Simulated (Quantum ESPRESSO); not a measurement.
# The band structure of GeH

A single layer of GeH with a hexagonal cell, 3.8 Å from its lowest to its highest nuclei, with a = 4.071 Å in the plane. The bands below were computed with PBE in Quantum ESPRESSO (a plane-wave cutoff of 1578 eV). Dots are the computed points. Zero is the top of the valence band.

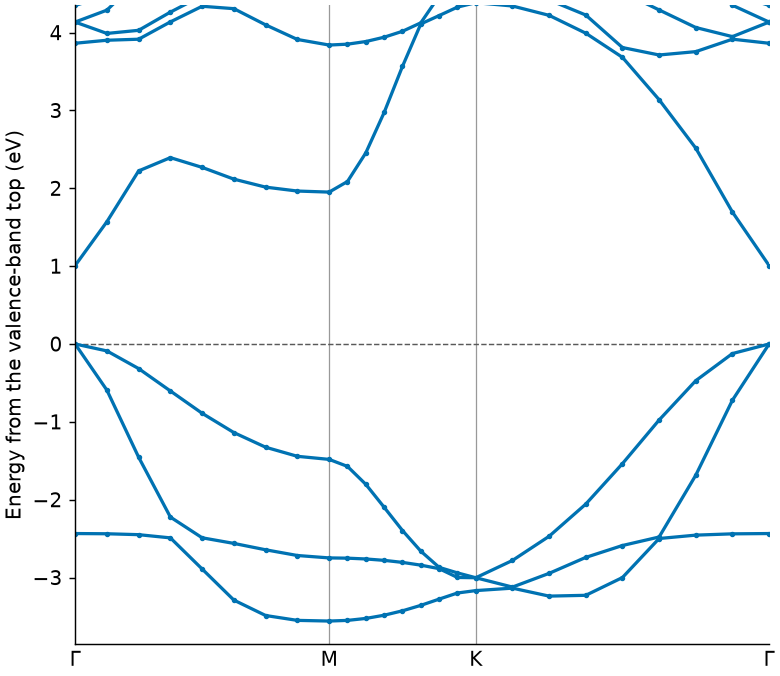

Both band edges lie at Γ on this path. The gap is 1.01 eV and direct on this path, to within 0.01 eV. The top valence bands (3 of them) reach down to −3.6 eV. PBE as a rule gives too small a gap, so the measured one is probably larger. Spin–orbit coupling isn't included.

```
point  highest filled (eV)  lowest empty (eV)  difference (eV)
    Γ                 0.00               1.01             1.01
    M                −1.48               1.95             3.43
    K                −3.00               4.38             7.39
```

Some of these levels lie outside the frame of the plot.

Measured cost of this study's runs, whether or not they are used above (Quantum ESPRESSO's pw.x, PBE, GeH, 4 atoms, cutoff 116 Ry), all on 4 MPI ranks of Arm Neoverse V1, shared host:

| run | k-mesh | wall time |
| --- | --- | --- |
| SCF | 9×9×1 | 59 s |
| bands at fixed density | – | 29 s |

Each time is that of one step. Some steps read the files of earlier runs, which need not all be listed here.

[This study's Quantum ESPRESSO runs used version 7.5.]
